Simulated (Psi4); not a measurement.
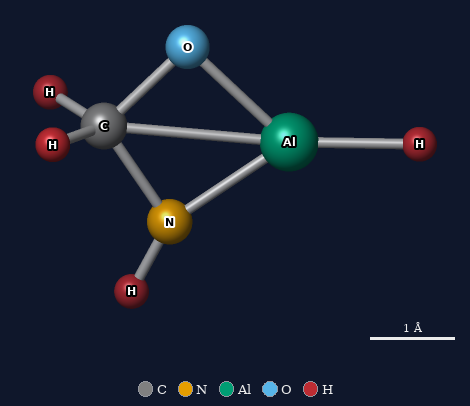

Figure 1. The structure as given in the input (ball-and-stick view, seen at a tilt). Sticks mark near contacts.

# Single-point calculation of CH4AlNO

- system: CH4AlNO
- method: HF/def2-QZVPD, RHF (Psi4 1.11)

The geometry comes from this level: PBE0-D4/def2-TZVP.

**Input (job.in)**
```
memory 1600 MB

molecule mol {
  0 1
  C     -0.254000     0.762000    -0.440000
  N      0.576900     0.253100     0.654700
  Al     0.036100    -1.359500     0.209100
  O     -0.820500    -0.429100    -0.975000
  H      0.332400     1.276900    -1.213500
  H     -1.052500     1.431000    -0.090700
  H      1.107700     0.887000     1.221500
  H      0.166000    -2.878600     0.578000
  symmetry c1
}

set reference rhf
set puream true
set scf_type df

e, wfn = energy("scf/def2-QZVPD", return_wfn=True)
print_variables()
```

Machine: 1 thread of AMD EPYC (Zen 3), 24 GiB of memory available, shared host.

Command:
```bash
psi4 -i job.in -o job.out -n 1
```

**The program's output**
```
Psi4 1.11 release

   => Loading Basis Set <=

    Name: DEF2-QZVPD
    Role: ORBITAL
    Keyword: BASIS

         ---------------------------------------------------------
                                   SCF
                              RHF Reference
                        1 Threads,   1525 MiB Core
         ---------------------------------------------------------

  ==> Geometry <==

    Molecular point group: c1
    Full point group: C1

    Geometry (in Angstrom), charge = 0, multiplicity = 1:

       Center              X                  Y                   Z               Mass
    ------------   -----------------  -----------------  -----------------  -----------------
         C           -0.164129924319     1.174743390469    -0.363761804030    12.000000000000
         N            0.666770075681     0.665843390469     0.730938195970    14.003074004430
         AL           0.125970075681    -0.946756609531     0.285338195970    26.981538530000
         O           -0.730629924319    -0.016356609531    -0.898761804030    15.994914619570
         H            0.422270075681     1.689643390469    -1.137261804030     1.007825032230
         H           -0.962629924319     1.843743390469    -0.014461804030     1.007825032230
         H            1.197570075681     1.299743390469     1.297738195970     1.007825032230
         H            0.255870075681    -2.465856609531     0.654238195970     1.007825032230

  Running in c1 symmetry.

  Rotational constants: A =      0.38388  B =      0.26116  C =      0.16019 [cm^-1]
  Rotational constants: A =  11508.35591  B =   7829.25177  C =   4802.30481 [MHz]
  Nuclear repulsion =  159.558136820131551

  Charge       = 0
  Multiplicity = 1
  Electrons    = 38
  Nalpha       = 19
  Nbeta        = 19

  ==> Algorithm <==

  SCF Algorithm Type is DF.
  DIIS enabled.
  MOM disabled.
  Fractional occupation disabled.
  Guess Type is SAD.
  Energy threshold   = 1.00e-06
  Density threshold  = 1.00e-06
  Integral threshold = 1.00e-12

  ==> Primary Basis <==

  Basis Set: DEF2-QZVPD
    Blend: DEF2-QZVPD
    Number of shells: 126
    Number of basis functions: 400
    Number of Cartesian functions: 485
    Spherical Harmonics?: true
    Max angular momentum: 4

   => Loading Basis Set <=

    Name: (DEF2-QZVPD AUX)
    Role: JKFIT
    Keyword: DF_BASIS_SCF

  ==> Integral Setup <==

  DFHelper Memory: AOs need 0.529 GiB; user supplied 1.118 GiB.
  SCF_SUBTYPE=INCORE selected. In-core MEM_DF algorithm will be used.
  Using in-core AOs.

  ==> MemDFJK: Density-Fitted J/K Matrices <==

    J tasked:                   Yes
    K tasked:                   Yes
    wK tasked:                   No
    Memory [MiB]:              1144
    Algorithm:                 Core
    Schwarz Cutoff:           1E-12
    Mask sparsity (%):       3.4475
    Fitting Condition:        1E-10

   => Auxiliary Basis Set <=

  Basis Set: (DEF2-QZVPD AUX)
    Blend: DEF2-UNIVERSAL-JKFIT
    Number of shells: 137
    Number of basis functions: 429
    Number of Cartesian functions: 510
    Spherical Harmonics?: true
    Max angular momentum: 4

  Minimum eigenvalue in the overlap matrix is 1.4884591382E-06.
  Reciprocal condition number of the overlap matrix is 1.0954784787E-07.
    Using symmetric orthogonalization.

  ==> Pre-Iterations <==

  SCF Guess: Superposition of Atomic Densities via on-the-fly atomic UHF (no occupation information).

   -------------------------
    Irrep   Nso     Nmo
   -------------------------
     A        400     400
   -------------------------
    Total     400     400
   -------------------------

  ==> Iterations <==

                           Total Energy        Delta E     RMS |[F,P]|

   @DF-RHF iter SAD:  -410.71220363688758   -4.10712e+02   0.00000e+00
   @DF-RHF iter   1:  -411.36131545863725   -6.49112e-01   1.67114e-03 ADIIS/DIIS
   @DF-RHF iter   2:  -411.48250482858901   -1.21189e-01   1.12125e-03 ADIIS/DIIS
   @DF-RHF iter   3:  -411.55532193563937   -7.28171e-02   9.92170e-05 DIIS
   @DF-RHF iter   4:  -411.55654922617924   -1.22729e-03   3.40972e-05 DIIS
   @DF-RHF iter   5:  -411.55664573748805   -9.65113e-05   1.27369e-05 DIIS
   @DF-RHF iter   6:  -411.55665878726859   -1.30498e-05   2.50325e-06 DIIS
   @DF-RHF iter   7:  -411.55665984160919   -1.05434e-06   7.43740e-07 DIIS
   @DF-RHF iter   8:  -411.55665994774137   -1.06132e-07   2.42766e-07 DIIS
  Energy and wave function converged.

  ==> Post-Iterations <==

    Orbital Energies [Eh]
    ---------------------

    Doubly Occupied:

       1A    -58.471479     2A    -20.515821     3A    -15.520173
       4A    -11.294704     5A     -4.885675     6A     -3.201866
       7A     -3.200220     8A     -3.199277     9A     -1.325418
      10A     -1.118097    11A     -0.844564    12A     -0.693900
      13A     -0.634854    14A     -0.572851    15A     -0.534708
      16A     -0.493295    17A     -0.455009    18A     -0.436027
      19A     -0.370774

    Virtual:

      20A      0.031378    21A      0.051664    22A      0.059383
      23A      0.065466    24A      0.075826    25A      0.085930
      26A      0.091299    27A      0.091873    28A      0.092355
      29A      0.126096    30A      0.133296    31A      0.148546
      32A      0.151243    33A      0.154327    34A      0.169329
      35A      0.179807    36A      0.187798    37A      0.192981
      38A      0.196984    39A      0.231687    40A      0.238367
      41A      0.246031    42A      0.258482    43A      0.268726
      44A      0.281468    45A      0.287941    46A      0.293929
      47A      0.295736    48A      0.304148    49A      0.316529
      50A      0.335018    51A      0.338757    52A      0.344947
      53A      0.371311    54A      0.373316    55A      0.375942
      56A      0.386117    57A      0.397385    58A      0.399756
      59A      0.402652    60A      0.410614    61A      0.416857
      62A      0.425343    63A      0.426966    64A      0.444855
      65A      0.454675    66A      0.463285    67A      0.479881
      68A      0.502423    69A      0.505866    70A      0.533958
      71A      0.539419    72A      0.554591    73A      0.557632
      74A      0.582108    75A      0.596891    76A      0.605008
      77A      0.605528    78A      0.626060    79A      0.632073
      80A      0.656832    81A      0.675978    82A      0.685400
      83A      0.700618    84A      0.706716    85A      0.715131
      86A      0.716219    87A      0.740919    88A      0.751230
      89A      0.773881    90A      0.785440    91A      0.791870
      92A      0.810246    93A      0.815685    94A      0.823040
      95A      0.857268    96A      0.861356    97A      0.886656
      98A      0.896490    99A      0.906598   100A      0.915779
     101A      0.935730   102A      0.954684   103A      0.956970
     104A      0.992499   105A      1.013018   106A      1.042303
     107A      1.057783   108A      1.071696   109A      1.096599
     110A      1.106810   111A      1.116405   112A      1.117781
     113A      1.159670   114A      1.167363   115A      1.181887
     116A      1.229307   117A      1.233862   118A      1.262061
     119A      1.307795   120A      1.322119   121A      1.332248
     122A      1.349047   123A      1.408941   124A      1.424500
     125A      1.463552   126A      1.473000   127A      1.483003
     128A      1.487623   129A      1.539472   130A      1.552773
     131A      1.556230   132A      1.575803   133A      1.585895
     134A      1.607940   135A      1.635182   136A      1.641682
     137A      1.656958   138A      1.695166   139A      1.718714
     140A      1.756392   141A      1.758614   142A      1.769358
     143A      1.815562   144A      1.818398   145A      1.841995
     146A      1.858010   147A      1.891502   148A      1.911104
     149A      1.918233   150A      1.937073   151A      1.940817
     152A      1.977284   153A      1.979493   154A      2.006132
     155A      2.019128   156A      2.066563   157A      2.093648
     158A      2.150803   159A      2.159577   160A      2.186000
     161A      2.199343   162A      2.254165   163A      2.269921
     164A      2.295690   165A      2.309454   166A      2.321171
     167A      2.344265   168A      2.371375   169A      2.419941
     170A      2.451031   171A      2.480504   172A      2.504325
     173A      2.524578   174A      2.539266   175A      2.564122
     176A      2.599050   177A      2.653313   178A      2.677349
     179A      2.708253   180A      2.722616   181A      2.735444
     182A      2.765674   183A      2.778220   184A      2.803336
     185A      2.825868   186A      2.866663   187A      2.879557
     188A      2.919640   189A      2.926405   190A      2.974516
     191A      3.000267   192A      3.036893   193A      3.043235
     194A      3.065167   195A      3.115998   196A      3.138218
     197A      3.140703   198A      3.157489   199A      3.183175
     200A      3.200296   201A      3.216563   202A      3.264601
     203A      3.284094   204A      3.352397   205A      3.360437
     206A      3.403632   207A      3.457531   208A      3.473688
     209A      3.518468   210A      3.532169   211A      3.606714
     212A      3.626057   213A      3.643127   214A      3.660773
     215A      3.740384   216A      3.761948   217A      3.789399
     218A      3.847201   219A      3.872415   220A      3.892875
     221A      3.923564   222A      3.924813   223A      4.038455
     224A      4.061953   225A      4.150025   226A      4.161074
     227A      4.206626   228A      4.208427   229A      4.245633
     230A      4.267204   231A      4.286732   232A      4.379058
     233A      4.393186   234A      4.458655   235A      4.508513
     236A      4.521809   237A      4.637692   238A      4.674487
     239A      4.689862   240A      4.798005   241A      4.836543
     242A      4.919133   243A      4.920689   244A      4.984909
     245A      5.094766   246A      5.109415   247A      5.113371
     248A      5.174676   249A      5.203111   250A      5.405656
     251A      5.652513   252A      5.682723   253A      5.738324
     254A      5.759791   255A      5.902629   256A      5.933121
     257A      5.968814   258A      6.017917   259A      6.106158
     260A      6.127972   261A      6.135606   262A      6.154481
     263A      6.172376   264A      6.185760   265A      6.216350
     266A      6.226377   267A      6.370966   268A      6.381521
     269A      6.428688   270A      6.468248   271A      6.469664
     272A      6.483441   273A      6.486080   274A      6.525868
     275A      6.543153   276A      6.585021   277A      6.622539
     278A      6.684030   279A      6.685607   280A      6.711473
     281A      6.728295   282A      6.784076   283A      6.788214
     284A      6.863173   285A      6.957752   286A      6.976847
     287A      7.009970   288A      7.066914   289A      7.098910
     290A      7.113766   291A      7.202106   292A      7.308166
     293A      7.458547   294A      7.526243   295A      7.575252
     296A      7.585612   297A      7.647437   298A      7.712753
     299A      7.743734   300A      7.818946   301A      7.837920
     302A      7.842090   303A      7.938978   304A      7.939304
     305A      7.989168   306A      8.057071   307A      8.087297
     308A      8.114283   309A      8.160028   310A      8.162159
     311A      8.205067   312A      8.266556   313A      8.270333
     314A      8.283291   315A      8.399379   316A      8.421158
     317A      8.455564   318A      8.478517   319A      8.512740
     320A      8.516329   321A      8.591993   322A      8.601830
     323A      8.624399   324A      8.726746   325A      8.759006
     326A      8.764385   327A      8.803860   328A      8.846395
     329A      8.864799   330A      8.894458   331A      8.930024
     332A      8.956110   333A      9.020130   334A      9.076684
     335A      9.114955   336A      9.131245   337A      9.170382
     338A      9.176391   339A      9.289025   340A      9.310320
     341A      9.320313   342A      9.390374   343A      9.412235
     344A      9.478399   345A      9.507688   346A      9.540880
     347A      9.588038   348A      9.651160   349A      9.669904
     350A      9.742880   351A      9.765596   352A      9.770896
     353A      9.961957   354A      9.995997   355A     10.005924
     356A     10.071942   357A     10.128659   358A     10.210807
     359A     10.255886   360A     10.305482   361A     10.394465
     362A     10.413083   363A     10.460804   364A     10.553982
     365A     10.581249   366A     10.638710   367A     10.695108
     368A     10.778904   369A     10.866227   370A     10.935314
     371A     11.368269   372A     11.631876   373A     12.048619
     374A     12.093339   375A     12.135089   376A     12.209563
     377A     12.231422   378A     12.319245   379A     12.417575
     380A     12.555745   381A     12.674334   382A     12.739910
     383A     12.954643   384A     13.078347   385A     13.246816
     386A     13.256640   387A     13.410272   388A     13.713518
     389A     14.015278   390A     14.111369   391A     14.963828
     392A     15.666993   393A     29.844316   394A     39.313407
     395A     47.821671   396A     49.517111   397A    150.423637
     398A    200.455726   399A    256.632032   400A    258.715990

    Final Occupation by Irrep:
              A
    DOCC [    19 ]
    NA   [    19 ]
    NB   [    19 ]

  @DF-RHF Final Energy:  -411.55665994774137

   => Energetics <=

    Nuclear Repulsion Energy =            159.5581368201315513
    One-Electron Energy =                -886.6920752170883588
    Two-Electron Energy =                 315.5772784492154983
    Total Energy =                       -411.5566599477413661

Computation Completed

Properties will be evaluated at   0.000000,   0.000000,   0.000000 [a0]

Properties computed using the SCF density matrix

 Multipole Moments:

 ------------------------------------------------------------------------------------
     Multipole            Electronic (a.u.)      Nuclear  (a.u.)        Total (a.u.)
 ------------------------------------------------------------------------------------

 L = 1.  Multiply by 2.5417464519 to convert [e a0] to [Debye]
 Dipole X            :         -0.2252004            0.7337105            0.5085101
 Dipole Y            :         -3.1966132            3.0952747           -0.1013385
 Dipole Z            :          0.1612336            0.4791428            0.6403764
 Magnitude           :                                                    0.8239745

 ------------------------------------------------------------------------------------

	total time  =          9 seconds =       0.15 minutes

  Variable Map:
  ----------------------------------------------------------------------------
  "CURRENT ENERGY"           =>    -411.556659947741
  "CURRENT REFERENCE ENERGY" =>    -411.556659947741
  "DD SOLVATION ENERGY"      =>       0.000000000000
  "HF KINETIC ENERGY"        =>     411.369759219214
  "HF POTENTIAL ENERGY"      =>    -822.926419166955
  "HF TOTAL ENERGY"          =>    -411.556659947741
  "HF VIRIAL RATIO"          =>       2.000454337550
  "NUCLEAR REPULSION ENERGY" =>     159.558136820132
  "ONE-ELECTRON ENERGY"      =>    -886.692075217088
  "PCM POLARIZATION ENERGY"  =>       0.000000000000
  "PE ENERGY"                =>       0.000000000000
  "SCF ITERATION ENERGY"     =>    -411.556659947741
  "SCF ITERATIONS"           =>       8.000000000000
  "SCF TOTAL ENERGY"         =>    -411.556659947741
  "TWO-ELECTRON ENERGY"      =>     315.577278449215

  Array Variable Map:
  ----------------------------------------------------------------------------
  "CURRENT DIPOLE"           =>       0.508510087964 ... 0.640376427636 1 by 3
  "SCF DIPOLE"               =>       0.508510087964 ... 0.640376427636 1 by 3
  "SCF TOTAL ENERGIES"       =>    -410.712203636888 ... -411.556659947741 1 by 9

    Psi4 run time: 0:00:08.26
```

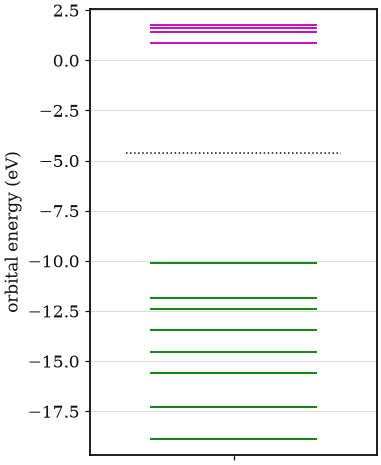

Figure 2. Orbital energies near the frontier; the dotted line parts filled from empty levels, and levels within 0.02 eV of each other stand side by side. Highest filled −10.09 eV, lowest empty 0.85 eV, 10.94 eV apart.

**Key numbers**

```csv
quantity,value
outcome,converged
total energy,−411.556660 hartree
basis functions,400
HOMO,−10.09 eV
LUMO,0.85 eV
dipole moment,2.09 D
wall time,9.6 s
peak memory,0.94 GiB
```
